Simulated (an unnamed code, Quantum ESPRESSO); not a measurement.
# Band offsets of the AlP/GaP(110) superlattice, 5 + 5 layers, a = 5.4 Å, part 4 of 7

How do the band edges meet in the AlP/GaP(110) superlattice, 5 + 5 layers, a = 5.4 Å?

Quantum ESPRESSO 7.5; plane-wave DFT, LDA, GBRV ultrasoft pseudopotentials; cross-check by the unnamed code with PAW datasets.

So far. Step 3 (SCF with pw.x of bulk AlP): The run needed 8 iterations to bring the estimated error under 1e-07 Ry.

### Step 8. Bands along a path of bulk GaP

The input, b.bands.in:

```
&control
  prefix = 'b.bands'
  outdir = './out'
  pseudo_dir = './pseudo'
  calculation = 'bands'
/
&system
  ibrav = 0
  nat = 4
  ntyp = 2
  ecutwfc = 40
  ecutrho = 200
  occupations = 'smearing'
  smearing = 'fd'
  degauss = 0.002
  nbnd = 32
/
&electrons
  conv_thr = 1e-07
  mixing_beta = 0.5
  electron_maxstep = 120
/
ATOMIC_SPECIES
  Ga  69.7230  ga_lda_v1.4.uspp.F.UPF
  P   30.9738  p_lda_v1.5.uspp.F.UPF
CELL_PARAMETERS angstrom
  5.40000000000000 0.00000000000000 0.00000000000000
  0.00000000000000 3.81837661840736 0.00000000000000
  0.00000000000000 0.00000000000000 3.81837661840736
ATOMIC_POSITIONS crystal
  Ga  0.000000000000 0.000000000000 0.000000000000
  P   0.250000000000 0.500000000000 0.000000000000
  Ga  0.500000000000 0.500000000000 0.500000000000
  P   0.750000000000 0.000000000000 0.500000000000
K_POINTS crystal_b
6
  0.0000000000 0.0000000000 0.0000000000 20
  1.0000000000 0.0000000000 0.0000000000 1
  0.0000000000 0.0000000000 0.0000000000 20
  0.5000000000 0.0000000000 0.5000000000 1
  0.0000000000 0.0000000000 0.0000000000 20
  0.0000000000 0.5000000000 0.5000000000 1
```

Command:

```bash
> cp -r out/b.save out/b.bands.save
> cp out/b.xml out/b.bands.xml
> OMP_NUM_THREADS=1 mpirun -n 4 pw.x -nk 4 -in b.bands.in > b.bands.out
```

Log:

```text
[banner, memory and clock lines left out]
Program PWSCF v.7.5 starts

          URL

     Atomic positions and unit cell read from directory:
     ./out/b.bands.save/

     Found identity + ( -0.5000 -0.5000 -0.5000) symmetry
     This is a supercell, fractional translations are disabled
     Message from routine setup:
     using ibrav=0 with symmetry is DISCOURAGED, use correct ibrav instead

     G-vector sticks info

     bravais-lattice index     =            0
     lattice parameter (alat)  =      10.2045  a.u.
     unit-cell volume          =     531.3099 (a.u.)^3
     number of atoms/cell      =            4
     number of atomic types    =            2
     number of electrons       =        48.00
     number of Kohn-Sham states=           32
     kinetic-energy cutoff     =      40.0000  Ry
     charge density cutoff     =     200.0000  Ry
     Exchange-correlation=  SLA  PZ   NOGX NOGC
                           (   1   1   0   0   0   0   0)

     celldm(1)=  10.204521  celldm(2)=   0.000000  celldm(3)=   0.000000
     celldm(4)=   0.000000  celldm(5)=   0.000000  celldm(6)=   0.000000

     crystal axes: (cart. coord. in units of alat)
               a(1) = (   1.000000   0.000000   0.000000 )
               a(2) = (   0.000000   0.707107   0.000000 )
               a(3) = (   0.000000   0.000000   0.707107 )

     reciprocal axes: (cart. coord. in units 2 pi/alat)
               b(1) = (  1.000000  0.000000  0.000000 )
               b(2) = (  0.000000  1.414214  0.000000 )
               b(3) = (  0.000000  0.000000  1.414214 )

     PseudoPot. # 1 for Ga read from file:
     ./pseudo/ga_lda_v1.4.uspp.F.UPF
     Pseudo is Ultrasoft + core correction, Zval = 19.0
     Generated by new atomic code, or converted to UPF format
     Using radial grid of  871 points,  6 beta functions with:
                l(1) =   0
                l(2) =   0
                l(3) =   1
                l(4) =   1
                l(5) =   2
                l(6) =   2
     Q(r) pseudized with  8 coefficients,  rinner =    1.250   1.250   1.250
                                                       1.250   1.250

     PseudoPot. # 2 for P  read from file:
     ./pseudo/p_lda_v1.5.uspp.F.UPF
     Pseudo is Ultrasoft + core correction, Zval =  5.0
     Generated by new atomic code, or converted to UPF format
     Using radial grid of  903 points,  6 beta functions with:
                l(1) =   0
                l(2) =   0
                l(3) =   1
                l(4) =   1
                l(5) =   2
                l(6) =   2
     Q(r) pseudized with  8 coefficients,  rinner =    1.300   1.300   1.300
                                                       1.300   1.300

     atomic species   valence    mass     pseudopotential
     Ga               19.00    69.72300     Ga( 1.00)
     P                 5.00    30.97380     P ( 1.00)

      8 Sym. Ops. (no inversion) found

   Cartesian axes

     site n.     atom                  positions (alat units)
         1        Ga     tau(   1) = (   0.0000000   0.0000000   0.0000000  )
         2        P      tau(   2) = (   0.2500000   0.3535534   0.0000000  )
         3        Ga     tau(   3) = (   0.5000000   0.3535534   0.3535534  )
         4        P      tau(   4) = (   0.7500000   0.0000000   0.3535534  )

     number of k points=    63  Fermi-Dirac smearing, width (Ry)=  0.0020
                       cart. coord. in units 2pi/alat
        k(    1) = (   0.0000000   0.0000000   0.0000000), wk =   0.0317460
        k(    2) = (   0.0500000   0.0000000   0.0000000), wk =   0.0317460
        k(    3) = (   0.1000000   0.0000000   0.0000000), wk =   0.0317460
        k(    4) = (   0.1500000   0.0000000   0.0000000), wk =   0.0317460
        k(    5) = (   0.2000000   0.0000000   0.0000000), wk =   0.0317460
        k(    6) = (   0.2500000   0.0000000   0.0000000), wk =   0.0317460
        k(    7) = (   0.3000000   0.0000000   0.0000000), wk =   0.0317460
        k(    8) = (   0.3500000   0.0000000   0.0000000), wk =   0.0317460
        k(    9) = (   0.4000000   0.0000000   0.0000000), wk =   0.0317460
        k(   10) = (   0.4500000   0.0000000   0.0000000), wk =   0.0317460
        k(   11) = (   0.5000000   0.0000000   0.0000000), wk =   0.0317460
        k(   12) = (   0.5500000   0.0000000   0.0000000), wk =   0.0317460
        k(   13) = (   0.6000000   0.0000000   0.0000000), wk =   0.0317460
        k(   14) = (   0.6500000   0.0000000   0.0000000), wk =   0.0317460
        k(   15) = (   0.7000000   0.0000000   0.0000000), wk =   0.0317460
        k(   16) = (   0.7500000   0.0000000   0.0000000), wk =   0.0317460
        k(   17) = (   0.8000000   0.0000000   0.0000000), wk =   0.0317460
        k(   18) = (   0.8500000   0.0000000   0.0000000), wk =   0.0317460
        k(   19) = (   0.9000000   0.0000000   0.0000000), wk =   0.0317460
        k(   20) = (   0.9500000   0.0000000   0.0000000), wk =   0.0317460
        k(   21) = (   1.0000000   0.0000000   0.0000000), wk =   0.0317460
        k(   22) = (   0.0000000   0.0000000   0.0000000), wk =   0.0317460
        k(   23) = (   0.0250000   0.0000000   0.0353553), wk =   0.0317460
        k(   24) = (   0.0500000   0.0000000   0.0707107), wk =   0.0317460
        k(   25) = (   0.0750000   0.0000000   0.1060660), wk =   0.0317460
        k(   26) = (   0.1000000   0.0000000   0.1414214), wk =   0.0317460
        k(   27) = (   0.1250000   0.0000000   0.1767767), wk =   0.0317460
        k(   28) = (   0.1500000   0.0000000   0.2121320), wk =   0.0317460
        k(   29) = (   0.1750000   0.0000000   0.2474874), wk =   0.0317460
        k(   30) = (   0.2000000   0.0000000   0.2828427), wk =   0.0317460
        k(   31) = (   0.2250000   0.0000000   0.3181981), wk =   0.0317460
        k(   32) = (   0.2500000   0.0000000   0.3535534), wk =   0.0317460
        k(   33) = (   0.2750000   0.0000000   0.3889087), wk =   0.0317460
        k(   34) = (   0.3000000   0.0000000   0.4242641), wk =   0.0317460
        k(   35) = (   0.3250000   0.0000000   0.4596194), wk =   0.0317460
        k(   36) = (   0.3500000   0.0000000   0.4949747), wk =   0.0317460
        k(   37) = (   0.3750000   0.0000000   0.5303301), wk =   0.0317460
        k(   38) = (   0.4000000   0.0000000   0.5656854), wk =   0.0317460
        k(   39) = (   0.4250000   0.0000000   0.6010408), wk =   0.0317460
        k(   40) = (   0.4500000   0.0000000   0.6363961), wk =   0.0317460
        k(   41) = (   0.4750000   0.0000000   0.6717514), wk =   0.0317460
        k(   42) = (   0.5000000   0.0000000   0.7071068), wk =   0.0317460
        k(   43) = (   0.0000000   0.0000000   0.0000000), wk =   0.0317460
[...]
9.4426   9.5018  12.4490  12.4784  12.4785  12.5045  15.9522  15.9832

          k = 0.5000 0.0000 0.7071 (  2316 PWs)   bands (ev):

   -85.8731 -85.8730 -85.8729 -85.8723 -85.8722 -85.8722  -6.8942  -6.8940
    -6.7778  -6.7777  -6.7774  -6.7773  -6.6876  -6.6874  -6.6870  -6.6869
    -2.7004  -2.7004   0.9765   0.9766   6.6832   6.6832   6.6833   6.6834
     9.4373   9.4373  12.4745  12.4745  12.4745  12.4746  15.9530  15.9531

          k = 0.0000 0.0000 0.0000 (  2277 PWs)   bands (ev):

   -85.8728 -85.8727 -85.8727 -85.8721 -85.8720 -85.8720  -6.9314  -6.8047
    -6.8047  -6.8046  -6.7363  -6.7328  -6.7328  -6.6953  -6.6951  -6.6712
    -4.8844  -1.7408   0.8667   5.0479   5.0479   7.8544   7.8547   7.8547
     9.2975   9.5045   9.6873  11.6355  11.6355  11.6355  16.4620  17.6236

          k = 0.0000 0.0354 0.0354 (  2277 PWs)   bands (ev):

   -85.8728 -85.8727 -85.8727 -85.8721 -85.8720 -85.8719  -6.9309  -6.8058
    -6.8043  -6.8042  -6.7366  -6.7334  -6.7322  -6.6954  -6.6951  -6.6714
    -4.8730  -1.7383   0.8713   5.0198   5.0229   7.7425   7.8190   7.8193
     9.3513   9.5588   9.7957  11.6010  11.6828  11.6829  16.5225  17.4976

          k = 0.0000 0.0707 0.0707 (  2273 PWs)   bands (ev):

   -85.8728 -85.8727 -85.8726 -85.8721 -85.8720 -85.8719  -6.9296  -6.8091
    -6.8030  -6.8029  -6.7372  -6.7354  -6.7307  -6.6959  -6.6947  -6.6722
    -4.8389  -1.7310   0.8849   4.9404   4.9527   7.4629   7.7182   7.7185
     9.5079   9.7168  10.0611  11.5043  11.8194  11.8194  16.6956  17.1774

          k = 0.0000 0.1061 0.1061 (  2273 PWs)   bands (ev):

   -85.8728 -85.8727 -85.8727 -85.8721 -85.8719 -85.8719  -6.9275  -6.8144
    -6.8010  -6.8009  -6.7384  -6.7377  -6.7286  -6.6968  -6.6939  -6.6734
    -4.7823  -1.7195   0.9064   4.8226   4.8493   7.0987   7.5654   7.5657
     9.7552   9.9660  10.3899  11.3655  12.0316  12.0316  16.7272  17.0010

          k = 0.0000 0.1414 0.1414 (  2283 PWs)   bands (ev):

   -85.8729 -85.8728 -85.8727 -85.8721 -85.8720 -85.8720  -6.9248  -6.8213
    -6.7982  -6.7981  -6.7424  -6.7382  -6.7262  -6.6982  -6.6930  -6.6750
    -4.7037  -1.7050   0.9345   4.6825   4.7278   6.6956   7.3765   7.3768
    10.0780  10.2907  10.6954  11.2332  12.3036  12.3036  16.2906  16.9023

          k = 0.0000 0.1768 0.1768 (  2285 PWs)   bands (ev):

   -85.8729 -85.8728 -85.8728 -85.8722 -85.8720 -85.8720  -6.9216  -6.8296
    -6.7947  -6.7946  -6.7469  -6.7385  -6.7235  -6.6999  -6.6918  -6.6770
    -4.6035  -1.6887   0.9668   4.5358   4.6024   6.2739   7.1656   7.1659
    10.4613  10.6756  10.7828  11.2810  12.6210  12.6210  15.8719  16.3326

          k = 0.0000 0.2121 0.2121 (  2292 PWs)   bands (ev):

   -85.8730 -85.8728 -85.8728 -85.8722 -85.8720 -85.8720  -6.9183  -6.8387
    -6.7905  -6.7904  -6.7516  -6.7388  -6.7206  -6.7020  -6.6903  -6.6792
    -4.4824  -1.6722   1.0006   4.3961   4.4851   5.8430   6.9439   6.9442
    10.6334  10.8908  11.1070  11.5043  12.9725  12.9726  15.5275  15.7496

          k = 0.0000 0.2475 0.2475 (  2280 PWs)   bands (ev):

   -85.8729 -85.8727 -85.8727 -85.8721 -85.8720 -85.8720  -6.9151  -6.8483
    -6.7858  -6.7857  -6.7560  -6.7389  -6.7178  -6.7045  -6.6887  -6.6815
    -4.3409  -1.6572   1.0325   4.2748   4.3850   5.4079   6.7197   6.7199
    10.4357  11.3519  11.5713  11.6825  13.3498  13.3499  15.1674  15.2006

          k = 0.0000 0.2828 0.2828 (  2272 PWs)   bands (ev):

   -85.8728 -85.8726 -85.8726 -85.8721 -85.8719 -85.8719  -6.9125  -6.8583
    -6.7807  -6.7806  -6.7596  -6.7391  -6.7153  -6.7073  -6.6870  -6.6836
    -4.1800  -1.6451   1.0589   4.1811   4.3089   4.9713   6.4990   6.4992
    10.2352  11.7405  11.8222  12.0501  13.7467  13.7468  14.6045  14.6190

          k = 0.0000 0.3182 0.3182 (  2264 PWs)   bands (ev):

   -85.8728 -85.8726 -85.8725 -85.8721 -85.8719 -85.8718  -6.9107  -6.8682
    -6.7753  -6.7752  -6.7620  -6.7391  -6.7135  -6.7104  -6.6852  -6.6851
    -4.0004  -1.6373   1.0763   4.1219   4.2614   4.5353   6.2862   6.2865
    10.0439  11.6648  12.2466  12.4981  14.1060  14.1275  14.1590  14.1590

          k = 0.0000 0.3536 0.3536 (  2262 PWs)   bands (ev):

   -85.8728 -85.8727 -85.8725 -85.8720 -85.8719 -85.8717  -6.9101  -6.8779
    -6.7697  -6.7696  -6.7628  -6.7392  -6.7136  -6.7128  -6.6857  -6.6832
    -3.8032  -1.6347   1.0824   4.1015   4.1017   4.2453   6.0848   6.0850
     9.8676  11.4843  12.4521  12.7330  13.8542  13.8995  14.5833  14.5833

          k = 0.0000 0.3889 0.3889 (  2264 PWs)   bands (ev):

   -85.8727 -85.8726 -85.8726 -85.8720 -85.8719 -85.8718  -6.9107  -6.8872
    -6.7641  -6.7640  -6.7619  -6.7391  -6.7170  -6.7135  -6.6852  -6.6814
    -3.5897  -1.6373   1.0763   3.6716   4.1219   4.2615   5.8971   5.8973
     9.7099  11.2428  12.2467  12.4980  14.1061  14.1274  15.0172  15.0173

          k = 0.0000 0.4243 0.4243 (  2264 PWs)   bands (ev):

   -85.8727 -85.8726 -85.8726 -85.8720 -85.8719 -85.8718  -6.9125  -6.8958
    -6.7597  -6.7585  -6.7583  -6.7390  -6.7203  -6.7152  -6.6837  -6.6795
    -3.3617  -1.6452   1.0589   3.2479   4.1811   4.3089   5.7252   5.7254
     9.5731  10.9757  11.8223  12.0500  14.6046  14.6189  15.4589  15.4590

          k = 0.0000 0.4596 0.4596 (  2260 PWs)   bands (ev):

   -85.8727 -85.8726 -85.8726 -85.8720 -85.8718 -85.8718  -6.9152  -6.9037
    -6.7560  -6.7531  -6.7530  -6.7389  -6.7235  -6.7177  -6.6816  -6.6778
    -3.1215  -1.6572   1.0326   2.8331   4.2747   4.3850   5.5706   5.5708
     9.4588  10.7064  11.3520  11.5713  15.1675  15.2005  15.9067  15.9067

          k = 0.0000 0.4950 0.4950 (  2264 PWs)   bands (ev):

   -85.8727 -85.8726 -85.8726 -85.8720 -85.8718 -85.8718  -6.9184  -6.9108
    -6.7516  -6.7482  -6.7481  -6.7387  -6.7265  -6.7205  -6.6793  -6.6762
    -2.8722  -1.6723   1.0007   2.4309   4.3960   4.4851   5.4344   5.4346
     9.3683  10.4488  10.8909  11.1070  15.7497  15.8157  16.3582  16.3582

          k = 0.0000 0.5303 0.5303 (  2260 PWs)   bands (ev):

   -85.8727 -85.8726 -85.8726 -85.8720 -85.8718 -85.8718  -6.9217  -6.9170
    -6.7469  -6.7438  -6.7436  -6.7385  -6.7293  -6.7234  -6.6771  -6.6748
    -2.6189  -1.6888   0.9669   2.0469   4.5356   4.6025   5.3177   5.3180
     9.3025  10.2112  10.4614  10.6756  16.3326  16.4391  16.8103  16.8104

          k = 0.0000 0.5657 0.5657 (  2270 PWs)   bands (ev):

   -85.8728 -85.8727 -85.8726 -85.8721 -85.8719 -85.8718  -6.9249  -6.9221
    -6.7424  -6.7400  -6.7398  -6.7381  -6.7316  -6.7261  -6.6752  -6.6736
    -2.3689  -1.7050   0.9346   1.6890   4.6823   4.7278   5.2213   5.2215
     9.2619   9.9987  10.0782  10.2907  16.9024  17.0481  17.2575  17.2576

          k = 0.0000 0.6010 0.6010 (  2272 PWs)   bands (ev):

   -85.8728 -85.8726 -85.8726 -85.8721 -85.8719 -85.8719  -6.9276  -6.9262
    -6.7384  -6.7377  -6.7369  -6.7367  -6.7336  -6.7285  -6.6735  -6.6726
    -2.1340  -1.7196   0.9065   1.3696   4.8224   4.8493   5.1457   5.1459
     9.2465   9.7554   9.8148   9.9660  17.4427  17.6117  17.6885  17.6886

          k = 0.0000 0.6364 0.6364 (  2276 PWs)   bands (ev):

   -85.8729 -85.8726 -85.8726 -85.8721 -85.8719 -85.8719  -6.9297  -6.9291
    -6.7371  -6.7354  -6.7350  -6.7346  -6.7344  -6.7306  -6.6724  -6.6719
    -1.9329  -1.7310   0.8850   1.1077   4.9402   4.9527   5.0914   5.0916
     9.2546   9.5080   9.6631   9.7168  17.9299  18.0795  18.0795  18.0807

          k = 0.0000 0.6718 0.6718 (  2276 PWs)   bands (ev):

   -85.8728 -85.8726 -85.8726 -85.8721 -85.8719 -85.8719  -6.9310  -6.9309
    -6.7365  -6.7359  -6.7336  -6.7332  -6.7329  -6.7321  -6.6717  -6.6713
    -1.7922  -1.7383   0.8714   0.9305   5.0196   5.0229   5.0587   5.0589
     9.2797   9.3514   9.5513   9.5589  18.3203  18.3789  18.3789  18.3912

          k = 0.0000 0.7071 0.7071 (  2276 PWs)   bands (ev):

   -85.8728 -85.8727 -85.8727 -85.8721 -85.8719 -85.8719  -6.9315  -6.9315
    -6.7364  -6.7360  -6.7330  -6.7328  -6.7328  -6.7323  -6.6715  -6.6711
    -1.7408  -1.7408   0.8667   0.8669   5.0477   5.0477   5.0479   5.0480
     9.2976   9.2976   9.5046   9.5046  18.4980  18.4980  18.4980  18.4980

     XML data file, pseudopotentials, collected wavefunctions

```

Read from the output:

| Property | Result |
| --- | --- |
| valence top, on the run's zero | 7.855 eV |
| conduction bottom, on the run's zero | 9.246 eV |
| gap by band count | 1.392 eV |

Band numbers count within the set of bands kept for display; the cell holds two formula units, so the X point along 001 folds onto the zone centre. The electronic bands at the labelled points (eV, zero at the Fermi level, which the smearing puts inside the gap; v1 is the highest filled band, c1 the lowest empty one):

| point | v4 | v3 | v2 | v1 | c1 | c2 | c3 | c4 |
| --- | --- | --- | --- | --- | --- | --- | --- | --- |
| L | -1.84 | -1.84 | -1.84 | -1.84 | 0.91 | 0.91 | 3.95 | 3.95 |
| Γ | -3.48 | -0.67 | -0.67 | -0.67 | 0.77 | 0.98 | 1.16 | 3.11 |
| X | -3.48 | -3.48 | -3.48 | -3.48 | 0.77 | 0.77 | 0.98 | 0.98 |

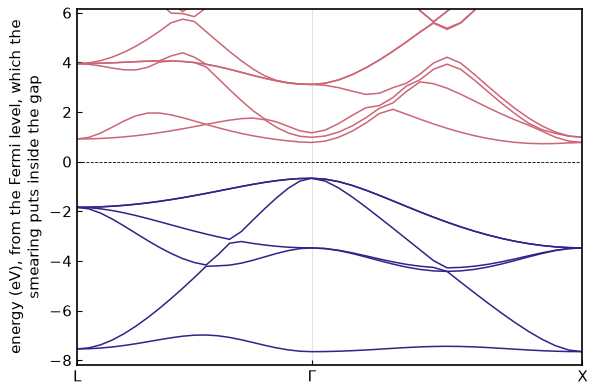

Electronic bands along the path; lines of filled and empty bands in two colours.

### Step 9. Electrostatic potential of bulk GaP

The input, b.pot.in:

```
&inputpp
  prefix = 'b'
  outdir = './out'
  filplot = 'b.pot.dat'
  plot_num = 11
/
```

Command:

```bash
> OMP_NUM_THREADS=1 mpirun -n 4 pp.x -in b.pot.in > b.pot.out
```

### Step 10. Planar and running averages of bulk GaP

The input, b.avg.in:

```
1
b.pot.dat
1.0
40
3
7.2156860495
```

Command:

```bash
> OMP_NUM_THREADS=1 average.x < b.avg.in > b.avg.out
```

Read from the output:

* average.x's running mean over the crystal, on the run's own zero: 3.075 eV
* mean potential by an exact Fourier window over the crystal, on the run's own zero: 3.075 eV

[end of part 4 of 7]

[Logs are printed without paths, hosts, clocks, repeated set-up lines and the standing remarks that a program may print on its own settings, such as how far it seeks lower states.]

[Hosts, paths, dates, database ids (printed as entryN), source tags and the programs' standing remarks are cut or masked in the printed files.]

[Maps of the electrostatic potential energy from the unnamed code leave out the sawtooth potential of an applied field or a dipole correction, so their vacuum need not be flat; planar profiles and work functions include it.]
